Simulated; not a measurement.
# Run report: Pd, geometry relaxation

Pd (Fm-3m, 1 atom in the cell), computed with DFT, PBE, PAW with the program's default frozen-core files, scalar-relativistic, no spin polarisation.

The structure was built on a prototype by a generator; it need not be a known phase. It belongs to a series of runs on one base structure; here: bulk cell relaxed. Figures and captions count atoms from 1; the log counts them from 0 in places.

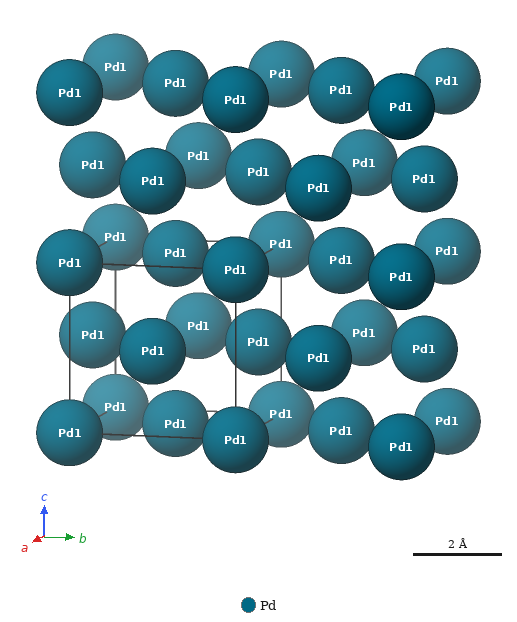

Figure 1. The input geometry (spheres-only view of the cell 4 times as large as that of the calculation, set on its symmetry axes, repeated 1 × 2 × 2, seen slightly off an axis; atoms are numbered from 1 in the order of the input).

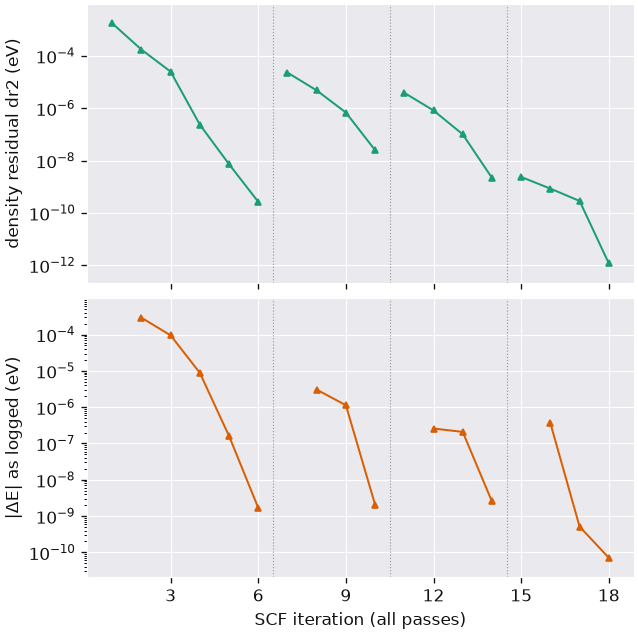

Figure 2. Convergence of the self-consistent field: density residual dr2 and size of the energy change against the SCF iteration. The dotted lines part the SCF passes of the relaxation: geometry steps, rejected trials and re-solves on a re-selected basis. The passes take 6, 4, 4 and 4 iterations.

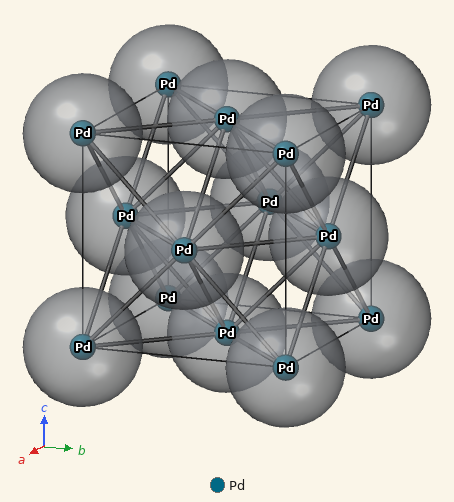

Figure 3. Isosurface of the valence charge density (pseudo) at 0.5 e/Å³ (grey), seen slightly off an axis. Sticks mark near contacts. The outline is the cell set on symmetry axes. At this value the density breaks into separate islands; it holds about 85 % of the electrons treated as valence (semicore included). It is pinched off along the Pd–Pd (2.79 Å) contacts. On the grid the lowest density along these lines, outside the cores, is 0.28 e/Å³ (Pd–Pd, 2.79 Å). The fields are those of the smooth PAW valence density.

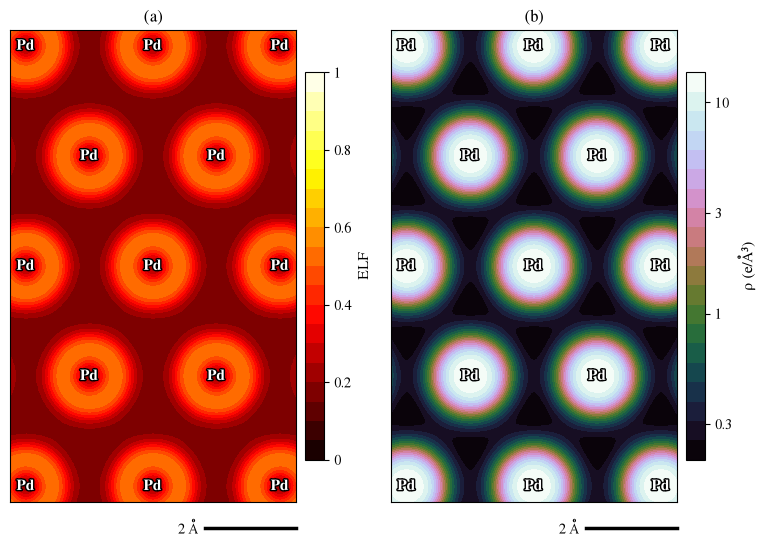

Figure 4. (a) electron localisation function; (b) valence charge density (pseudo) on the (111) plane of the conventional cell. The section cuts through Pd sites. Pd–Pd (2.79 Å): ρ is about 0.28 e/Å³ halfway; the ELF is about 0.20 at the midpoint; no localised pair between them. Away from the nuclei the density in this plane falls to 0.2 e/Å³ at its lowest. The strong features right at Pd lie inside the PAW spheres (semicore, d or f shells) and say nothing about bonding.

The input that produced these results follows, with the program's output.

The input:
```yaml
crystal:
  lattice:
    - [0.0, 1.9734833199, 1.9734833199]
    - [1.9734833199, 0.0, 1.9734833199]
    - [1.9734833199, 1.9734833199, 0.0]
  atoms:
    - { symbol: Pd, position: [0.0, 0.0, 0.0] }
kpoints:
  mp_grid: { grid: [19, 19, 19] }
scf:
  occupations: { method: fermi_dirac, width: 0.05 }
hamiltonian:
  xc: pbe
  pseudopotentials: { kind: paw }
output:
  forces: true
  stress: true
  write_density: true
  write_potential: true
  elf: true
  volumetric_format: npy
relax:
  f_tol: 0.005
  max_steps: 40
  cell: {}
```

Command:
```bash
dft run input.yaml --threads 2 --pin off --max-ram 4096MiB --backend cpu --events-out ev --progress --plain --runs-dir out
```

What the program printed:
```
Engine: dft, aarch64-unknown-linux-gnu
Pseudopotentials: kind: paw
Pseudopotential: Pd, paw, valence charge 18, recommended cutoff 420 eV (normal), Pd.paw
Functional definition: PBE
  parameter kappa = 0.804
  parameter beta = 0.06672455060314922
  exchange = pbe_x(kappa = kappa, mu = beta*pi^2/3)
  correlation = pbe_c(beta = beta)
Crystal: 1 atoms, lattice volume = 15.372 Å³
Basis set: ecut = 420 eV, 307 PW (Γ), exchange–correlation on 40×40×40 points (8 copies of the dense FFT grid, shifted against one another)
Bands: 13, of which v1, the nominal top of the filled ones, is band 9 counted from 1 (8 counted from 0)
Symmetry: 48 space group operations
Space group: Fm-3m (ITA 225), of the structure as read, at distance tolerance 2.5e-5 Å
k-points: 220 of 6859
Non-local potential: Pd, projectors of the file, l = 0: 2, l = 1: 2, l = 2: 2, l = 3: 1
PAW form: soft (Blöchl's): semilocal exchange-correlation on the pseudo side does not see the compensation charge
PAW one-centre angular grid: Pd, 590 points (default); XC on 64 Gauss nodes
Initial density: superposition of atomic densities (neutral atoms: chi_scale 0, normalization atom), corrected by the library's trained network
Initial wavefunctions: pseudopotential atomic-orbital guess
Functional: x = pbe(κ = 0.804, μ = 0.2195149727645171), c = pbe(β = 0.06672455060314922)
SCF iter   1: F=—  HF=-6972.857478 eV  |F-HF|=—  |Δ(HF+E_count)|=         —  Δρ=4.32e-3  dr2=1.76e-3  ethr=1.77e-3  ⟨swp⟩=5.3  Hψ=16727  notcnv=0
preconditioner: auto → none  [metal: Δε(μ)=0.002 eV  Ē_g=13.878 eV  σ=0.050 eV  W_gap=0.01  n_scr=8 (ndim 8)  ℏωp=29.9 eV  f_vac=0.000  D(μ)=2.49/eV (n_scr^D=50)  sad-step TF]
SCF iter   2: F=—  HF=-6972.857186 eV  |F-HF|=—  |Δ(HF+E_count)|=   2.92e-4  Δρ=1.87e-3  dr2=1.74e-4  ethr=9.77e-6  ⟨swp⟩=1.2  Hψ=4715  notcnv=0
SCF iter   3: F=—  HF=-6972.857282 eV  |F-HF|=—  |Δ(HF+E_count)|=   9.52e-5  Δρ=5.61e-4  dr2=2.50e-5  ethr=9.69e-7  ⟨swp⟩=1.0  Hψ=2860  notcnv=0
SCF iter   4: F=—  HF=-6972.857290 eV  |F-HF|=—  |Δ(HF+E_count)|=   8.83e-6  Δρ=6.07e-5  dr2=2.36e-7  ethr=1.39e-7  ⟨swp⟩=2.4  Hψ=3879  notcnv=0
iter 5 did not close the SCF: its close was put off for the readings that it lacked (scf_convergence_deferred on its scf_iter line)
SCF iter   5: F=-6972.857291 eV  HF=-6972.857291 eV  |F-HF|=3.22e-9  |Δ(HF+E_count)|=   1.61e-7  Δρ=9.68e-6  dr2=7.25e-9  ethr=1.31e-9  ⟨swp⟩=2.7  Hψ=5083  notcnv=0
SCF iter   6: F=-6972.857291 eV  HF=-6972.857291 eV  |F-HF|=1.14e-10  |Δ(HF+E_count)|=   1.68e-9  Δρ=2.01e-6  dr2=2.64e-10  ethr=4.03e-11  ⟨swp⟩=5.0  Hψ=13214  notcnv=0
SCF 1 converged in 6 iterations: F = -6972.857291 eV  dr2 = 2.64e-10
  greatest PAW one-centre occupation: 0.999 electrons in one spin orbital (limit 2), on the Pd atom at site 0 (counted from 0), in its partial waves of l = 0
relax step   1: F+E_penalty+E_count = -6972.85729061 eV  Δ(F+E_penalty+E_count) = +0.000e0 eV  max|allowed force component| = 0.000e0 eV/Å  Δτ_max = 0.0000 Å  P = -0.368 GPa  Ω = 15.372 Å³  (6 SCF iters, dr2 threshold 1.00e-7 eV, accepted)
Crystal: 1 atoms, lattice volume = 15.312 Å³
Initial density: handed on by an earlier stage of this run
Initial wavefunctions: those handed on with the density
iter 1 solved again at ethr=1.05e-7 eV; its pass at ethr=3.10e-3 eV (dr2=1.90e-5 eV) is discarded
SCF iter   1: F=—  HF=-6972.857335 eV  |F-HF|=—  |Δ(HF+E_count)|=         —  Δρ=3.99e-4  dr2=2.30e-5  ethr=1.05e-7  ⟨swp⟩=2.1  Hψ=18891  notcnv=0
preconditioner: auto → none  [metal: Δε(μ)=0.002 eV  Ē_g=13.910 eV  σ=0.050 eV  W_gap=0.01  n_scr=8 (ndim 8)  ℏωp=30.0 eV  f_vac=0.000  D(μ)=2.50/eV (n_scr^D=50)]
SCF iter   2: F=—  HF=-6972.857332 eV  |F-HF|=—  |Δ(HF+E_count)|=   3.04e-6  Δρ=2.53e-4  dr2=4.79e-6  ethr=1.05e-7  ⟨swp⟩=2.0  Hψ=3949  notcnv=0
SCF iter   3: F=—  HF=-6972.857331 eV  |F-HF|=—  |Δ(HF+E_count)|=   1.13e-6  Δρ=9.36e-5  dr2=6.83e-7  ethr=2.66e-8  ⟨swp⟩=2.3  Hψ=4221  notcnv=0
SCF iter   4: F=-6972.857331 eV  HF=-6972.857331 eV  |F-HF|=2.11e-9  |Δ(HF+E_count)|=   2.06e-9  Δρ=1.85e-5  dr2=2.49e-8  ethr=5.56e-10  ⟨swp⟩=5.4  Hψ=14252  notcnv=0
SCF 2 converged in 4 iterations: F = -6972.857331 eV  dr2 = 2.49e-8
relax step   2: F+E_penalty+E_count = -6972.85733057 eV  Δ(F+E_penalty+E_count) = -3.996e-5 eV  max|allowed force component| = 0.000e0 eV/Å  Δτ_max = 0.0000 Å  P = +0.288 GPa  Ω = 15.312 Å³  energy of the carried Pulay correction = +2.409e-5 eV  (4 SCF iters, dr2 threshold 1.00e-7 eV, accepted)
Crystal: 1 atoms, lattice volume = 15.338 Å³
iter 1 solved again at ethr=1.67e-8 eV; its pass at ethr=3.10e-3 eV (dr2=3.01e-6 eV) is discarded
SCF iter   1: F=—  HF=-6972.857344 eV  |F-HF|=—  |Δ(HF+E_count)|=         —  Δρ=1.61e-4  dr2=3.88e-6  ethr=1.67e-8  ⟨swp⟩=2.1  Hψ=18949  notcnv=0
preconditioner: auto → none  [metal: Δε(μ)=0.002 eV  Ē_g=13.886 eV  σ=0.050 eV  W_gap=0.01  n_scr=8 (ndim 8)  ℏωp=30.0 eV  f_vac=0.000  D(μ)=2.51/eV (n_scr^D=50)]
SCF iter   2: F=—  HF=-6972.857344 eV  |F-HF|=—  |Δ(HF+E_count)|=   2.58e-7  Δρ=1.02e-4  dr2=8.20e-7  ethr=1.67e-8  ⟨swp⟩=2.0  Hψ=3964  notcnv=0
SCF iter   3: F=—  HF=-6972.857343 eV  |F-HF|=—  |Δ(HF+E_count)|=   2.08e-7  Δρ=3.63e-5  dr2=1.00e-7  ethr=5.56e-10  ⟨swp⟩=5.2  Hψ=15784  notcnv=0
SCF iter   4: F=-6972.857343 eV  HF=-6972.857343 eV  |F-HF|=3.24e-10  |Δ(HF+E_count)|=   2.52e-9  Δρ=5.64e-6  dr2=2.18e-9  ethr=5.56e-10  ⟨swp⟩=6.0  Hψ=12850  notcnv=0
SCF 3 converged in 4 iterations: F = -6972.857343 eV  dr2 = 2.18e-9
relax step   3: F+E_penalty+E_count = -6972.85734349 eV  Δ(F+E_penalty+E_count) = -1.292e-5 eV  max|allowed force component| = 0.000e0 eV/Å  Δτ_max = 0.0000 Å  P = -0.002 GPa  Ω = 15.338 Å³  energy of the carried Pulay correction = +1.354e-5 eV  (4 SCF iters, dr2 threshold 1.00e-7 eV, accepted)
Initial wavefunctions: pseudopotential atomic-orbital guess (no wavefunctions were taken with the density)
iter 1 solved again at ethr=1.19e-8 eV; its pass at ethr=3.10e-3 eV (dr2=2.15e-6 eV) is discarded
SCF iter   1: F=—  HF=-6972.857328 eV  |F-HF|=—  |Δ(HF+E_count)|=         —  Δρ=7.07e-6  dr2=2.36e-9  ethr=1.19e-8  ⟨swp⟩=2.6  Hψ=23617  notcnv=0
SCF iter   2: F=—  HF=-6972.857329 eV  |F-HF|=—  |Δ(HF+E_count)|=   3.61e-7  Δρ=4.42e-6  dr2=8.43e-10  ethr=1.31e-11  ⟨swp⟩=2.0  Hψ=4806  notcnv=0
SCF iter   3: F=—  HF=-6972.857329 eV  |F-HF|=—  |Δ(HF+E_count)|=  5.11e-10  Δρ=1.82e-6  dr2=2.85e-10  ethr=4.68e-12  ⟨swp⟩=2.2  Hψ=4055  notcnv=0
SCF iter   4: F=-6972.857329 eV  HF=-6972.857329 eV  |F-HF|=9.09e-13  |Δ(HF+E_count)|=  7.09e-11  Δρ=9.74e-8  dr2=1.17e-12  ethr=1.00e-12  ⟨swp⟩=3.6  Hψ=11843  notcnv=0
SCF 4 converged in 4 iterations: F = -6972.857329 eV  dr2 = 1.17e-12
relax step   4: F+E_penalty+E_count = -6972.85732856 eV  Δ(F+E_penalty+E_count) = +1.493e-5 eV  max|allowed force component| = 0.000e0 eV/Å  Δτ_max = 0.0000 Å  P = -0.000 GPa  Ω = 15.338 Å³  stress off target by 3.61e-5 GPa  SCF on the basis re-selected at this cell (its energy is not comparable with the rows above)  (4 SCF iters)
basis re-selected at this cell: Δ(F+E_penalty+E_count) = +1.493e-5 eV, ΔP = +0.002 GPa vs the last step (what re-selecting the basis moved, of the pressure what is left beyond the Pulay correction that the steps carried, after the strain that the cell walked since its last selection, with what the two solves' SCF thresholds leave and, on support functions, any second-order correction that the steps lacked; it is no measure of the basis error at this ecutwfc). This SCF's stress stands 3.61e-5 GPa from its target on what of the cell is left free (relax.cell.stress_tol is 5.00e-2 GPa) and its largest allowed force component is 0.00e0 eV/Å (relax.f_tol is 5.00e-3 eV/Å): within both
SCF converged after 4 iterations
Free energy (F): -6972.857329 eV
Harris-Foulkes:  -6972.857329 eV  (|F-HF|=9.09e-13)
Internal energy: -6972.837162 eV  (E = F + TS)
E sigma→0 (E₀):  -6972.847245 eV
Entropy (-TS):   -0.020167 eV (-20.167 meV/atom)
Fermi energy:    18.816331 eV
--- Per-component energies (eV) ---
  E_band       = -152.156358
  E_kinetic    = 513.161056
  E_local      = -1803.773487  (includes V_loc(G=0)·N_el)
  E_nonlocal   = 217.244166
  E_hartree    = 730.970250
  E_xc         = -168.464645
  E_vxc        = -211.337431  (∫ρ·V_xc dr)
  E_paw        = -3750.223378  (= ΣΔE_a)
  E_vpaw       = -329.391317  (= ΣTr[D̂ρ^β])
  E_aug_tail   = 0.000201  (compensation charges beyond the density's cutoff)
  E_ewald      = -2711.751324
  E_smearing   = -0.020167  (= −TS)
  E_closure    = 0.000000  (closes the sum)
  Σ components = -6972.857329   (vs F -6972.857329, Δ=0.00e0)
--- Forces (eV/Å), atoms counted from 1 ---
  atom   1  Pd    -0.00000000     0.00000000     0.00000000
  max |Σ_I F_I| component: 1.23e-32 eV/Å
--- Stress (GPa, compression-positive) ---
       -0.000036      -0.000000      -0.000000
       -0.000000      -0.000036      -0.000000
       -0.000000      -0.000000      -0.000036
  P = ⅓ Tr σ = -0.0000 GPa (-0.000 kbar)
--- Band table (eV; the first three rows and the last of 220) ---
  k-point 0: bands = ["-65.2010", "-30.7304", "-30.7304", "-30.7304", "11.9396", "16.1340", "16.1340", "16.1340", "17.6459", "17.6459", "35.7958", "40.2957", "40.2957"]
  k-point 1: bands = ["-65.1998", "-30.7402", "-30.7318", "-30.7318", "12.0376", "16.1002", "16.1674", "16.1674", "17.6300", "17.6300", "35.8944", "39.6361", "40.4014"]
  k-point 2: bands = ["-65.1962", "-30.7686", "-30.7358", "-30.7358", "12.3221", "16.0140", "16.2560", "16.2560", "17.5953", "17.5953", "36.1099", "38.2529", "40.7060"]
  k-point 219: bands = ["-65.1406", "-30.9742", "-30.9605", "-30.8644", "14.7428", "15.4551", "15.7939", "17.5740", "19.0434", "27.2009", "27.3342", "29.0725", "30.4136"]
--- Relaxed structure (3 steps of the walk, 3 accepted, 1 SCFs on fresh bases) ---
  F+E_penalty+E_count = -6972.85732856 eV   max|allowed force component| = 0.000e0 eV/Å   (the final SCF, on the basis selected at the relaxed cell)
  cell:  # Å, volume = 15.3380 Å³
    - [-2.2929174148030154e-34, 1.9720287090447624, 1.9720287090447624]
    - [1.9720287090447624, 1.1464587074015077e-34, 1.9720287090447624]
    - [1.9720287090447624, 1.9720287090447624, 3.948913325494083e-34]
  atoms:
    - { symbol: Pd, position: [0.0, 0.0, 0.0] }
```

File rho_z.tsv:
```
# z_ang	rho[e/angstrom^3]
# format = dft-planar-average/11
# lattice	-0.000000000	1.972028709	1.972028709
# lattice	1.972028709	0.000000000	1.972028709
# lattice	1.972028709	1.972028709	0.000000000
# sites	1
# site	46	0.000000000	0.000000000	0.000000000
0.000000	2.496568e0
0.139443	2.417309e0
0.278887	2.183025e0
0.418330	1.816358e0
0.557774	1.376926e0
0.697217	9.536727e-1
0.836661	6.255204e-1
0.976104	4.200506e-1
1.115548	3.116454e-1
1.254991	2.603761e-1
1.394435	2.447305e-1
1.533878	2.603761e-1
1.673322	3.116454e-1
1.812765	4.200506e-1
1.952209	6.255204e-1
2.091652	9.536727e-1
2.231096	1.376926e0
2.370539	1.816358e0
2.509983	2.183025e0
2.649426	2.417309e0
```

File v_z.tsv:
```
# z_ang	v_es[eV]	v_tot[eV]
# format = dft-planar-average/11
# xc	pbe
# density_cutoff_ev	1680
# datasets	Pd=:simpson_from_first_knot:soft
# lattice	-0.000000000	1.972028709	1.972028709
# lattice	1.972028709	0.000000000	1.972028709
# lattice	1.972028709	1.972028709	0.000000000
# sites	1
# site	46	0.000000000	0.000000000	0.000000000
0.000000	8.549437e-1	-1.454945e1
0.139443	1.429272e0	-1.386508e1
0.278887	3.029519e0	-1.193963e1
0.418330	5.357886e0	-9.077110e0
0.557774	8.095053e0	-5.618843e0
0.697217	1.100819e1	-1.848293e0
0.836661	1.391356e1	1.977946e0
0.976104	1.653870e1	5.470731e0
1.115548	1.849905e1	8.123104e0
1.254991	1.955991e1	9.634001e0
1.394435	1.986009e1	1.009426e1
1.533878	1.955991e1	9.634001e0
1.673322	1.849905e1	8.123104e0
1.812765	1.653870e1	5.470731e0
1.952209	1.391356e1	1.977946e0
2.091652	1.100819e1	-1.848293e0
2.231096	8.095053e0	-5.618843e0
2.370539	5.357886e0	-9.077110e0
2.509983	3.029519e0	-1.193963e1
2.649426	1.429272e0	-1.386508e1
```

Trajectory as extended XYZ (Å, eV, eV/Å), 4 frames, from step=1 to step=4:
```
1
Lattice="0.0000 1.9735 1.9735 1.9735 0.0000 1.9735 1.9735 1.9735 0.0000" Properties=species:S:1:pos:R:3:forces:R:3 step=1 energy=-6972.85729 pressure_GPa=-0.37
Pd    0.0000    0.0000    0.0000    0.0000   0.0000   0.0000
1
Lattice="0.0000 1.9709 1.9709 1.9709 0.0000 1.9709 1.9709 1.9709 0.0000" Properties=species:S:1:pos:R:3:forces:R:3 step=2 energy=-6972.85733 pressure_GPa=0.29
Pd    0.0000    0.0000    0.0000    0.0000   0.0000   0.0000
1
Lattice="0.0000 1.9720 1.9720 1.9720 0.0000 1.9720 1.9720 1.9720 0.0000" Properties=species:S:1:pos:R:3:forces:R:3 step=3 energy=-6972.85734 pressure_GPa=-0.00
Pd    0.0000    0.0000    0.0000    0.0000   0.0000   0.0000
1
Lattice="0.0000 1.9720 1.9720 1.9720 0.0000 1.9720 1.9720 1.9720 0.0000" Properties=species:S:1:pos:R:3:forces:R:3 step=4 energy=-6972.85733 pressure_GPa=-0.00
Pd    0.0000    0.0000    0.0000    0.0000   0.0000   0.0000
```

Summary:

```json
{"quantity": "outcome", "value": "converged"}
{"quantity": "space group (tolerance 0.01 Å)", "value": "Fm-3m (225)"}
{"quantity": "electrons treated", "value": "18"}
{"quantity": "free energy", "value": "−6972.8573 eV"}
{"quantity": "Fermi energy", "value": "18.816 eV"}
{"quantity": "pressure", "value": "0.00 GPa"}
{"quantity": "final volume", "value": "15.34 Å³"}
{"quantity": "largest force (length of the vector) at the end", "value": "under 0.001 eV/Å"}
{"quantity": "final cell", "value": "a = 2.789 Å, b = 2.789 Å, c = 2.789 Å, α = 60.00°, β = 60.00°, γ = 60.00°"}
{"quantity": "hardware", "value": "2 threads of Arm Neoverse V1, 24 GiB of memory available, shared host"}
{"quantity": "wall time", "value": "5.2 s (CPU time 9.8 s)"}
{"quantity": "peak memory", "value": "0.32 GiB"}
```
